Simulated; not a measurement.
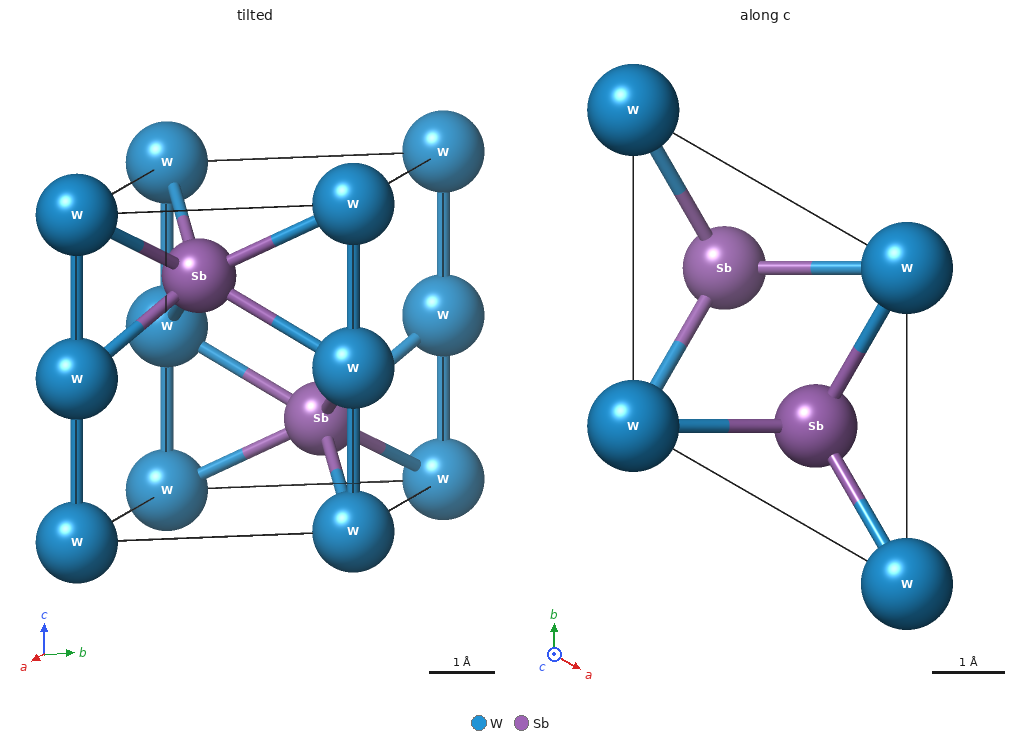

We look at a ball-and-stick model of the crystal slightly off an axis and along the c axis. The wireframe shows the conventional unit cell.

SbW, nickel arsenide (NiAs) type, space group P6_3/mmc (No. 194), a = 4.400 Å, b = 4.400 Å, c = 5.210 Å, α = 90.00°, β = 90.00°, γ = 120.00°. The structure was taken from a structure type filled with these elements by a generator (whether the compound takes this form wasn't checked). Earlier steps of the study, as a rule a relaxation of our own, may have changed the cell and positions, so they can lie some per cent off the listed ones. A calculation with the program used it as input.

This one geometry was computed with an electronic-structure code (DFT, plane waves, PAW) at four levels of theory: r2SCAN, LDA, PBEsol and PBE with spin-orbit coupling.

Question: Which level gives the highest pressure at this volume, and what does that say about its equilibrium volume?

Answer: Highest: PBE with spin-orbit coupling (0.2 GPa), which points to the largest equilibrium volume. Lowest, with the smallest volume: LDA (-7.8 GPa). Levels within 0.5 GPa of each other can't be told apart.

Question: How does the band gap change with the level of theory?

Answer: All levels give a metal.

Question: Collect the results in a table.

Answer:
| level | cutoff (eV) | k-mesh of the run's cell | gap (eV) | pressure (GPa) |
| --- | --- | --- | --- | --- |
| r2SCAN | 500 | 10×10×6 | metal | -2.4 |
| LDA | 420 | 10×10×6 | metal | -7.8 |
| PBEsol | 420 | 10×10×6 | metal | -5.0 |
| PBE with spin-orbit coupling | 420 | 10×10×6 | metal | 0.2 |

Gaps are taken on the k-mesh, the band path or extra points of each run.

Wall times with 4 atoms in the input: LDA single point, 5.1 s; PBEsol single point, 5.1 s; r2SCAN single point, 14 s; PBE single point with spin-orbit coupling, 50 s. They ran on 2 threads of Arm Neoverse V2. Launch command: `dft run input.yaml --threads 2 --pin off --max-ram 2662MiB --backend cpu --events-out ev --progress --plain --runs-dir out`. Each time covers all that its run computed. The hosts were shared, so the times are rough. The program was a development build.
